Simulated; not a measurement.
# Stretching the linear Pr chain, moments started antiparallel, part 3 of 3

Does stretching change the magnetism or the channel count of the linear Pr chain, moments started antiparallel?

DFT PBE, plane waves, PAW; relaxation of a chain's period (the session's first sound run).

So far, conductance of the lead as this run defines it (G₀): step 3 (the chain at a fixed length, period over the relaxed period …) 0.515; step 5 (period over the relaxed period 0.96, k-mesh 1×1×15) 2.41; step 6 (period over the relaxed period 1, k-mesh 1×1×15) 3.84; step 7 (period over the relaxed period 1.04, k-mesh 1×1×14) 3.70; step 8 (period over the relaxed period 1.08, k-mesh 1×1×14) 3.14. Also absolute moment (μB): step 2 (relaxation of atoms and period) 4.50; step 3 3.57; step 7 4.69; step 8 4.88.

In doubt: warnings of the run leave room for a lower electronic state, so energies may not be the lowest and differences between runs may mislead; a part-filled 4f shell, where there is one, can sit in one of many states, so energies may not be the lowest and differences between runs may mislead.

### 9. The chain at a fixed length, period over the relaxed period 1.13, k-mesh 1×1×13

Level of this step: DFT PBE, plane waves, PAW; channels and complex bands of a perfect chain.

The period is set to 1.13 times the relaxed one: longer bonds narrow the bands.

The cell differs from the one that the last finished run ended in (c 6.031 → 6.310 Å).

File input.yaml:

```yaml
crystal:
  lattice:
    - [7.5, 0.0, 0.0]
    - [0.0, 7.5, 0.0]
    - [0.0, 0.0, 6.3101887513]
  atoms:
    - { symbol: Pr, position: [0.5, 0.5, 0.0], spin: 2.17 }
    - { symbol: Pr, position: [0.5, 0.5, 0.5], spin: -2.17 }
magnetization:
  spin_polarized: true
kpoints:
  mp_grid: { grid: [1, 1, 13] }
scf:
  occupations: { method: fermi_dirac, width: 0.05 }
hamiltonian:
  xc: pbe
output:
  transmission:
    e_range: [-2, 2]
    de: 0.035
    kmesh: [1, 1]
    reduced_basis: true
    leads: [[0, 0]]
  stress: true
```

Command:

```
$ dft run input.yaml --threads 4 --pin off --max-ram 8192MiB --backend cpu --events-out ev --progress --plain --runs-dir out
```

Numbers of over 12 decimals in the logs are rounded to 6 here.

The log of the run:

```text
[...]
Crystal: 2 atoms, lattice volume = 354.948 Å³
Basis set: ecut = 420 eV, 6941 PW (Γ)
Bands: 30, of which v1, the nominal top of the filled ones, is band 13 counted from 1 (12 counted from 0)
Symmetry: 16 space group operations
[...]
k-points: 7 of 13
[...]
Starting moments: Σ|m| = 4.34 μB on 2 of 2 sites
[...]
--- Transmission ---
  basis      : 497 plane waves across, 8 finite elements along
  points     : 1, standing for a mesh of 1 x 1
[...]
crystal 0  : Pr2, at the sites [0, 0], period 6.3102 Å: whole cells are its period
[...]
filled         : 15.3 meV over the level at which it is neutral
    channels       : 4.000000e0 up, 4.000000e0 down
[...]
[key lines of the parts left out:]
SCF converged after 23 iterations
Magnetization: 0.0003 μB (13.0001 up, 12.9999 down)
Free energy (F): -13864.610684 eV
Fermi energy:    0.117247 eV
P = ⅓ Tr σ = -0.8100 GPa (-8.100 kbar)
```

Wall time 2.2 min (4 threads of Arm Neoverse V2, shared host); peak memory 0.84 GiB; 7.9 min of CPU time.

Open channels of the lead against energy, zero at the Fermi level:

```tsv
energy (eV)	spin up	spin down
-1.5100	0	0
-1.2650	1	1
-0.9850	1	1
-0.7400	1	1
-0.4950	1	1
-0.2500	1	1
-0.0050	4	4
0.2400	4	4
0.4850	2	2
0.7650	1	1
1.0100	1	1
1.2550	3	3
1.5000	3	3
1.7450	4	4
```

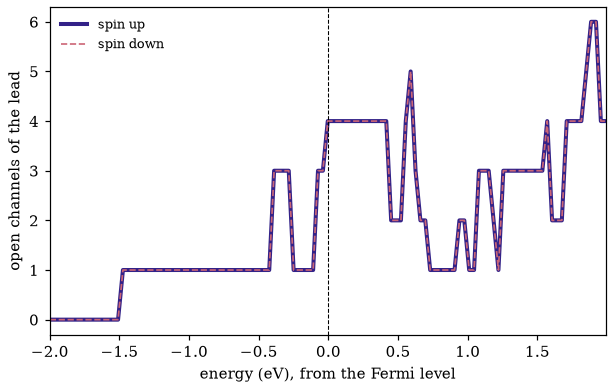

Open channels of the lead against energy.

At the computed energy nearest the Fermi level there are 4 spin-up and 4 spin-down channels, and the thermal average gives 3.62 G₀. The change of length costs 0.172 eV a cell and leaves an absolute moment of 5.01 μB a cell.

### 10. The chain at a fixed length, period over the relaxed period 1.2, k-mesh 1×1×12

The period is set to 1.2 times the relaxed one: longer bonds narrow the bands.

The cell differs from the one that the last finished run ended in (c 6.310 → 6.701 Å).

input.yaml: that of step 9 with these lines changed.

```diff
@@ -4,3 +4,3 @@
     - [0.0, 7.5, 0.0]
-    - [0.0, 0.0, 6.3101887513]
+    - [0.0, 0.0, 6.7010853996]
   atoms:
@@ -11,3 +11,3 @@
 kpoints:
-  mp_grid: { grid: [1, 1, 13] }
+  mp_grid: { grid: [1, 1, 12] }
 scf:
```

The log of the run:

```text
[...]
Crystal: 2 atoms, lattice volume = 376.936 Å³
Basis set: ecut = 420 eV, 7383 PW (Γ)
Bands: 30, of which v1, the nominal top of the filled ones, is band 13 counted from 1 (12 counted from 0)
Symmetry: 16 space group operations
[...]
k-points: 7 of 12
[...]
Starting moments: Σ|m| = 4.34 μB on 2 of 2 sites
[...]
--- Transmission ---
  basis      : 497 plane waves across, 9 finite elements along
  points     : 1, standing for a mesh of 1 x 1
[...]
crystal 0  : Pr2, at the sites [0, 0], period 6.7011 Å: whole cells are its period
[...]
filled         : 27.1 meV over the level at which it is neutral
    channels       : 1.000000e0 up, 4.000000e0 down
[...]
[key lines of the parts left out:]
SCF converged after 2 iterations
Magnetization: -2.2691 μB (11.8654 up, 14.1346 down)
Free energy (F): -13864.455304 eV
Fermi energy:    0.100753 eV
P = ⅓ Tr σ = -0.5975 GPa (-5.975 kbar)
```

Wall time 4.9 min (4 threads); peak memory 0.88 GiB.

At the computed energy nearest the Fermi level there are 1 spin-up and 4 spin-down channels, and the thermal average gives 2.51 G₀. The change of length costs 0.339 eV a cell and leaves an absolute moment of 6.65 μB a cell.

Between step 3 and this run (period over the relaxed period 1.2 and k-mesh 1×1×12) the value for the conductance of the lead as this run defines it moves from 0.515 G₀ to 2.51 G₀ (+388 %).

### 11. The chain at a fixed length, period over the relaxed period 1.3, k-mesh 1×1×12

The period is set to 1.3 times the relaxed one: longer bonds narrow the bands.

The cell differs from the one that the last finished run ended in (c 6.701 → 7.260 Å).

input.yaml: that of step 10 with these lines changed.

```diff
@@ -4,3 +4,3 @@
     - [0.0, 7.5, 0.0]
-    - [0.0, 0.0, 6.7010853996]
+    - [0.0, 0.0, 7.2595091829]
   atoms:
```

The log of the run:

```text
[...]
Crystal: 2 atoms, lattice volume = 408.347 Å³
Basis set: ecut = 420 eV, 8009 PW (Γ)
Bands: 30, of which v1, the nominal top of the filled ones, is band 13 counted from 1 (12 counted from 0)
Symmetry: 16 space group operations
[...]
k-points: 7 of 12
[...]
Starting moments: Σ|m| = 4.34 μB on 2 of 2 sites
[...]
--- Transmission ---
  basis      : 497 plane waves across, 9 finite elements along
  points     : 1, standing for a mesh of 1 x 1
[...]
crystal 0  : Pr2, at the sites [0, 0], period 7.2595 Å: whole cells are its period
[...]
filled         : 32.8 meV over the level at which it is neutral
    channels       : 2.000000e0 up, 1.000000e0 down
[...]
[key lines of the parts left out:]
SCF converged after 166 iterations
Magnetization: 2.2158 μB (14.1079 up, 11.8921 down)
Free energy (F): -13864.327035 eV
Fermi energy:    -0.051327 eV
P = ⅓ Tr σ = -0.6832 GPa (-6.832 kbar)
```

Run time: 3.8 min. Hardware: 4 threads; peak memory 0.9 GiB; 14 min of CPU time.

At the computed energy nearest the Fermi level there are 2 spin-up and 1 spin-down channels, and the thermal average gives 2.02 G₀. The change of length costs 0.463 eV a cell and leaves an absolute moment of 6.80 μB a cell.

For the conductance of the lead as this run defines it, step 10 gave 2.51 G₀; this run, with period over the relaxed period 1.3, gives 2.02 G₀ (-20 %).

### 12. Side by side

Times are for 4 threads of Arm Neoverse V2, shared host. The series side by side:

```tsv
no.	period over the relaxed period	conductance of the lead as this run defines it (G₀)	absolute moment (μB)	energy at zero smearing less the lowest (eV)	time	memory (GiB)
1	0.88	0.5153	3.573	0.3193	8 min	0.85
2	0.92	1.766	4.102	0.1016	3.7 min	0.84
3	0.96	2.408	4.428	0.02391	3.1 min	0.84
4	1	3.843	4.485	0	3.3 min	0.82
5	1.04	3.700	4.689	0.01156	3.5 min	0.83
6	1.08	3.144	4.883	0.06661	3.9 min	0.87
7	1.13	3.619	5.011	0.1721	2.2 min	0.84
8	1.2	2.515	6.650	0.3392	4.9 min	0.88
9	1.3	2.024	6.796	0.4634	3.8 min	0.9
```

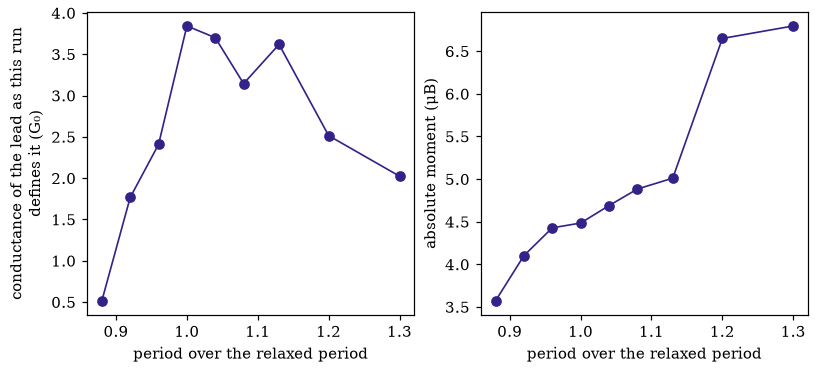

The series as plots.

### 13. The same system on other settings

This step: DFT PBE, plane waves, PAW; channels and complex bands of a perfect chain; changed: output.transmission.e_range = [-80, 80], output.transmission.de = 5, scf.max_iter = 80.

The input of the run at the relaxed period is made doubtful on purpose.

input.yaml: that of step 11 with these lines changed.

```diff
@@ -4,3 +4,3 @@
     - [0.0, 7.5, 0.0]
-    - [0.0, 0.0, 7.2595091829]
+    - [0.0, 0.0, 5.584237833]
   atoms:
@@ -11,5 +11,6 @@
 kpoints:
-  mp_grid: { grid: [1, 1, 12] }
+  mp_grid: { grid: [1, 1, 15] }
 scf:
   occupations: { method: fermi_dirac, width: 0.05 }
+  max_iter: 80
 hamiltonian:
@@ -18,4 +19,4 @@
   transmission:
-    e_range: [-2, 2]
-    de: 0.035
+    e_range: [-80, 80]
+    de: 5
     kmesh: [1, 1]
```

The log of the run:

```text
Error: inconsistent input (output.transmission.e_range, basis.ecutwfc): energies over 52 eV from the Fermi level are not served at this cutoff: ask for nearer ones, or raise it
```

Run time: 0.04 s. Hardware: 4 threads; peak memory 0.07 GiB.

The input was rejected at the start.

The program's message: “Error: inconsistent input (output.transmission.e_range, basis.ecutwfc): energies over 52 eV from the Fermi level are not served at this cutoff: ask for nearer ones, or raise it”

The change that led to it: output.transmission.e_range = [-80, 80] and output.transmission.de = 5.

### 14. What came out

```
relaxed cell length              : 5.584 Å
conductance at period × 0.88     : 0.515 G₀
conductance at period × 1.0      : 3.84 G₀
conductance at period × 1.13     : 3.62 G₀
conductance at period × 1.3      : 2.02 G₀
absolute moment at period × 0.88 : 3.57 μB
absolute moment at period × 1.0  : 4.48 μB
absolute moment at period × 1.3  : 6.80 μB
```

**Reading.** The moment is 3.57 μB at the shortest period and 6.80 μB at the longest; it jumps by 1.64 μB between two neighbouring lengths, a change of magnetic state rather than a smooth growth. The conductance goes from 0.515 G₀ at the shortest period to 2.02 G₀ at the longest, while the magnetic state changes too. At the relaxed period it is a straight line with bonds of 2.79 Å, as the straight start enforces by symmetry. Transport is coherent and elastic here: the atoms are frozen, so scattering by vibrations plays no part. Spin-orbit coupling is left out, which matters for the bands of heavy atoms. The open f shell is treated without a Hubbard term, so its bands lie too near the Fermi level. No search over magnetic orders was made; another may lie lower. One term of the program's error estimate for a conductance, of a junction or of the perfect wire, reaches 14 % in this session. The program warns that another magnetic order came up in at least one run, so relaxation and transmission may not share one magnetic state, and it may not be the lowest. Conductances of a perfect chain off the multiples of half a G0 come from band edges within the thermal window; the square box also splits pairs of bands that an isolated chain keeps degenerate, which moves such edges.

[Logs are printed without paths, hosts, clocks, repeated set-up lines and the standing remarks that a program may print on its own settings, such as how far it seeks lower states.]

[Hosts, paths, dates, database ids (printed as entryN), source tags and the programs' standing remarks are cut or masked in the printed files.]
